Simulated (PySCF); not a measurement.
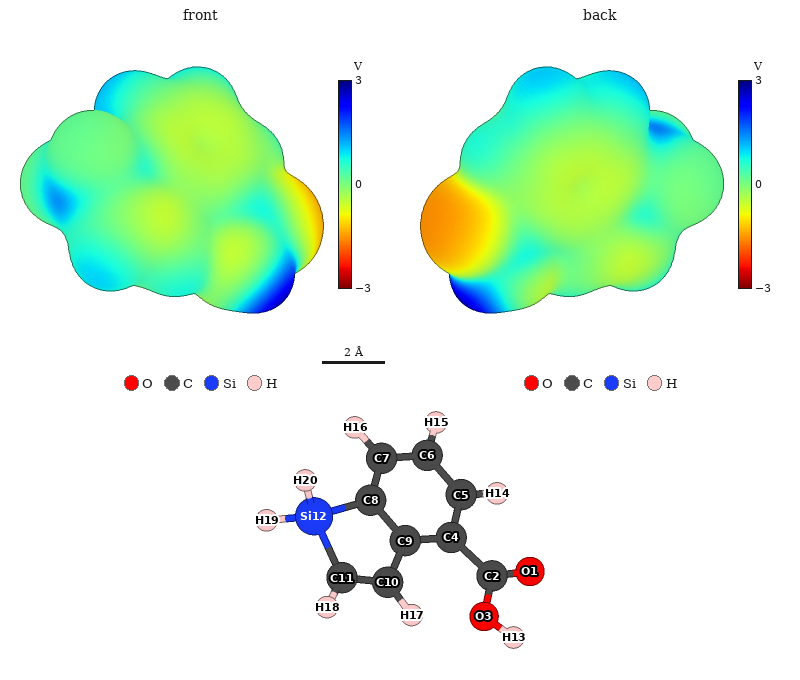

The picture shows: C9H8O2Si (SMILES O=C(O)c1cccc2c1C=C[SiH2]2). The molecular electrostatic potential painted on the density surface at 0.002 e/bohr³, seen from the front and from behind; the colour scale runs from red (negative) to blue (positive). The bare structure is drawn below in the same view.

Geometry: PBE0-D3(BJ)/def2-SVP.

Computed with PySCF, PBE0/pcSseg-1, SCF density, gas phase, non-relativistic.

```yaml
atoms:
  - { symbol: O, position_ang: [3.5119, 0.3427, -0.8112] }
  - { symbol: C, position_ang: [2.4926, -0.2782, -0.6360] }
  - { symbol: O, position_ang: [2.4548, -1.6079, -0.8033] }
  - { symbol: C, position_ang: [1.2046, 0.3519, -0.2256] }
  - { symbol: C, position_ang: [1.2832, 1.7398, -0.0167] }
  - { symbol: C, position_ang: [0.1768, 2.4812, 0.3664] }
  - { symbol: C, position_ang: [-1.0524, 1.8399, 0.5494] }
  - { symbol: C, position_ang: [-1.1602, 0.4703, 0.3486] }
  - { symbol: C, position_ang: [-0.0327, -0.2996, -0.0418] }
  - { symbol: C, position_ang: [-0.3249, -1.7421, -0.2125] }
  - { symbol: C, position_ang: [-1.5889, -2.1604, 0.0153] }
  - { symbol: Si, position_ang: [-2.6298, -0.6913, 0.5022] }
  - { symbol: H, position_ang: [3.3530, -1.8633, -1.0644] }
  - { symbol: H, position_ang: [2.2544, 2.2142, -0.1683] }
  - { symbol: H, position_ang: [0.2675, 3.5582, 0.5232] }
  - { symbol: H, position_ang: [-1.9265, 2.4240, 0.8510] }
  - { symbol: H, position_ang: [0.4774, -2.4155, -0.5130] }
  - { symbol: H, position_ang: [-1.8634, -3.2114, -0.0961] }
  - { symbol: H, position_ang: [-3.7446, -0.3752, -0.4426] }
  - { symbol: H, position_ang: [-3.1956, -0.7576, 1.8844] }
```

### Which sites attract a positive test charge, and which a negative one?

A positive charge is drawn to the negative regions and a negative charge to the positive ones. The most negative region (about −1.5 V) lies over O1, the most positive (about +2.5 V) over H13. O1 is a likely acceptor of a hydrogen bond.

The PBE0/pcSseg-1 NMR shielding run behind this (20 atoms in its input) needed 2.3 min on one thread of Arm Neoverse N1, with a peak memory of 1.4 GiB. The host was shared with other jobs, which can slow a run.
